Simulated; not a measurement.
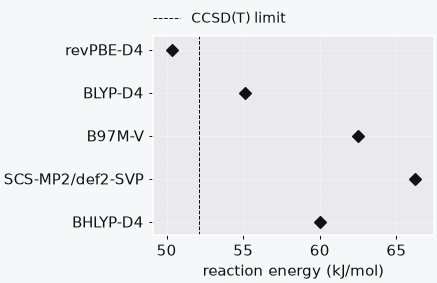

Electronic reaction energy of ZrHOCl₃ ([OH][Zr]([Cl])([Cl])[Cl]) + CH₅N (CN) → CH₄Cl₃NZr (C[NH][Zr]([Cl])([Cl])[Cl]) + H₂O (O) (SMILES in brackets) at several levels (functionals in def2-TZVPP unless a basis is named), isolated molecules at PBE0-D4 triple-zeta geometries, minima by their frequencies, no zero-point or thermal terms. The line is frozen-core CCSD(T) at the basis limit (MP2 extrapolated from triple and quadruple zeta, plus CCSD(T) less MP2 in a smaller set). The distance of SCS-MP2/def2-SVP to the limit includes basis error. Core potentials past Kr.

What do zero-point energy and temperature add?

Answer. Zero-point change −4.5 kJ/mol; at 298.15 K and 1 bar the CCSD(T) limit plus thermal terms gives an enthalpy of reaction of 50.4 and a free energy of 50.6 kJ/mol (harmonic PBE0-D4 modes, ideal gas).

Which level comes closest to the line (CCSD(T) limit), and which misses most?

Answer. Closest revPBE-D4 (50.3 kJ/mol), against 52.1 kJ/mol; farthest SCS-MP2/def2-SVP (66.2 kJ/mol).

Known limits of this run: outer-core shells are correlated without core-valence functions, which makes the correlated values less sure.
